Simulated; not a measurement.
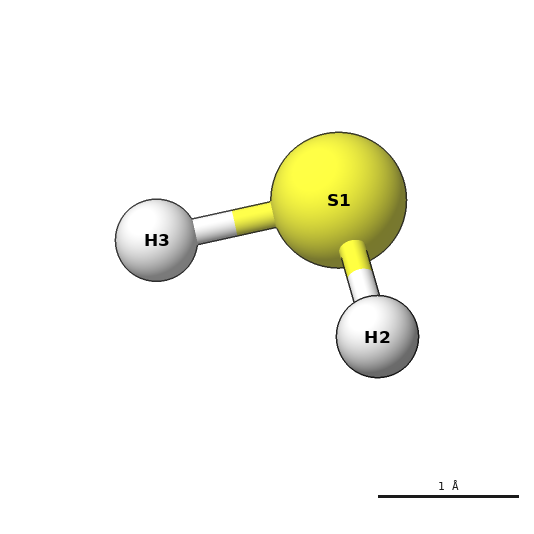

Numbered structure. The geometry was computed by an optimisation with PBE0-D4/def2-TZVP. No frequency run is at hand to confirm it as a minimum.

**How are the neighbours of atom 1 arranged?**

S1 has 2 neighbours (H2 at 1.34, H3 at 1.34 Å); the arrangement is bent.

Cost: the PBE0-D4/def2-TZVP relaxation behind this (3 atoms in its input) needed 0.45 s of wall time on 2 threads of Arm Neoverse N1. The host was shared, so the time is rough. The program was a development build.
